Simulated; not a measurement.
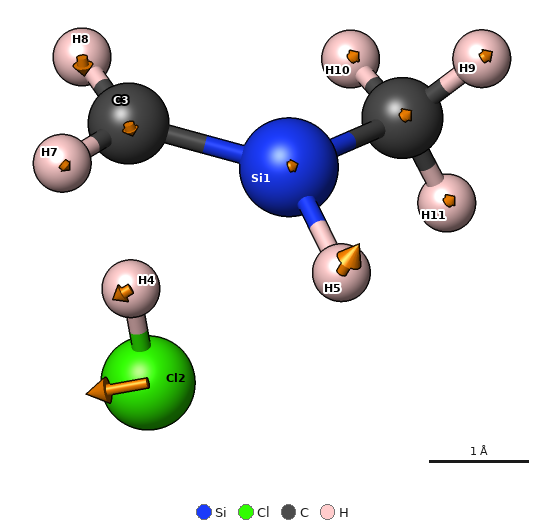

This is a relaxation of C2H7ClSi (started from a transition state, displaced along its imaginary mode). The starting structure is drawn; orange arrows show the displacements, at their true length. The two geometries are superimposed by the best rigid fit.

The picture is a ball-and-stick view, seen at a tilt.

Method: RKS PBE0-D4/def2-TZVP.

Input file:
```yaml
crystal:
  periodic: [false, false, false]
  atoms:
    - {symbol: Si, position_ang: [-0.305846, 0.585353, 0.445929]}
    - {symbol: Cl, position_ang: [0.316783, -0.007764, -2.666038]}
    - {symbol: C, position_ang: [1.354582, 0.880693, 0.343111]}
    - {symbol: H, position_ang: [0.787281, 0.341888, -1.604454]}
    - {symbol: H, position_ang: [-1.278291, 1.646531, 0.077089]}
    - {symbol: C, position_ang: [-1.065534, -1.096059, 0.664451]}
    - {symbol: H, position_ang: [1.758997, 1.867014, 0.103869]}
    - {symbol: H, position_ang: [2.106436, 0.096859, 0.465277]}
    - {symbol: H, position_ang: [-1.609155, -1.111536, 1.612658]}
    - {symbol: H, position_ang: [-0.292293, -1.865900, 0.692176]}
    - {symbol: H, position_ang: [-1.772760, -1.336980, -0.134168]}
basis:
  gaussian: {orbitals: def2-TZVP}
hamiltonian: {xc: pbe0, dispersion: d4}
relax: {f_tol: 0.005, max_steps: 200}
```

### Which element moves most?

Chlorine: up to 0.68 Å, against 0.42 Å for hydrogen.

### Describe the change and its energy.

The energy falls by 28.6 kJ/mol in 18 accepted moves (21 points after the start). The largest force component goes from 3.5 to 0.0021 eV/Å. The line search rejected the trial steps at points 3, 11, 20 of the run, counted from 0. The largest move after the best rigid fit is that of Cl2, 0.68 Å. By element the largest moves are Cl 0.68 Å, H 0.42 Å, C 0.16 Å, Si 0.11 Å. Near-neighbour distances that change, for instance: Si1–Cl2 3.229 → 3.829 Å, Cl2–H4 1.213 → 1.319 Å, Si1–C3 1.690 → 1.704 Å, C3–H7 1.093 → 1.084 Å. Bond angles that change, for instance: Si1–C6–H9 108.6° → 111.0°. The run took roughly 3 core-minutes on a shared host.
